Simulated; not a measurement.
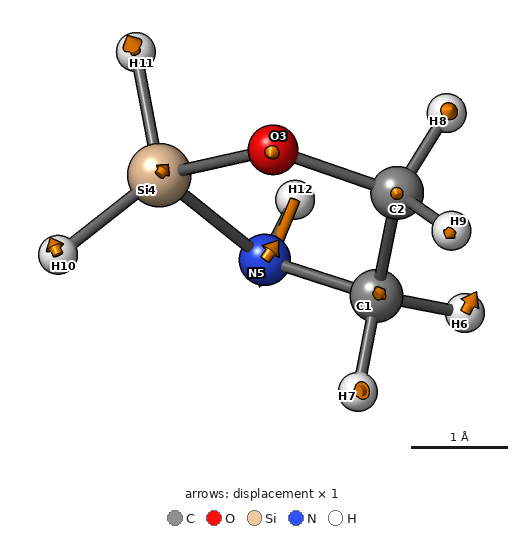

A relaxation of C$_{2}$H$_{7}$NOSi (coarse preliminary run). The starting structure is drawn; orange arrows show the displacements, at their true length. The two geometries are superimposed by the best rigid fit.

A ball-and-stick model, seen from a free direction.

The start comes from a force field.

Level of theory: RKS PBE-D4/def2-SVP. (force threshold 0.03 eV/Å; at most 200 steps)

> What happened in the run?

The atom that moves furthest after the best rigid fit is H12 (1.02 Å). By element the largest moves are H 1.02 Å, N 0.27 Å, Si 0.17 Å, C 0.15 Å, O 0.14 Å. Some distances before and after: Si4–H10 1.404 → 1.508 Å, C2–H8 1.053 → 1.116 Å, C1–C2 1.482 → 1.541 Å, C1–H6 1.156 → 1.113 Å. Among the angles between lasting bonds that change: Si4–N5–H12 107.9° → 126.5°, H10–Si4–H11 121.9° → 107.7°, N5–Si4–H11 103.3° → 112.5°. After 21 accepted moves (27 points after the start) the energy has fallen by 58.8 kJ/mol. Largest force component: 2.9 eV/Å at the start, 0.021 eV/Å at the end. The line search rejected the trial steps at points 7, 10, 13, 16, 17, 23 of the run, counted from 0. The forces were under the threshold at step 11 (counted from 0), but the run went on from there. The run took of the order of 4 core-minutes on a shared host.
